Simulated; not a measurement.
# SnPb: zone-centre modes as displacements

SnPb in the hexagonal space group P6₃/mmc. Drawn is one of the zone-centre modes. The arrows give direction and relative size of each atom's displacement. Modes computed with LDA by linear response (a plane-wave cutoff of 420 eV and 12 × 12 × 6 k-points), at the computed lattice constants.

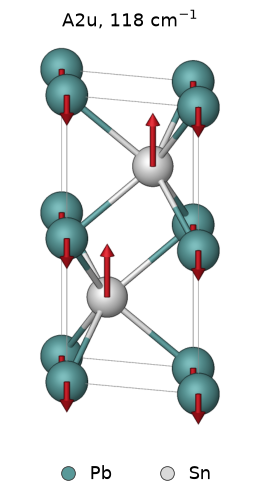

The A2u mode at 118 cm⁻¹: Sn has 64 % of the kinetic energy.

Away from the zone centre this structure has imaginary frequencies with LDA, so it isn't stable at this level.

This is a hypothetical crystal: its structure was drawn up for calculations, not measured.

The run (DFPT phonons, LDA, SnPb, 4 atoms, k-mesh 12×12×6, cutoff 420 eV) took 2.1 min on 4 threads of Arm Neoverse V1, shared host.
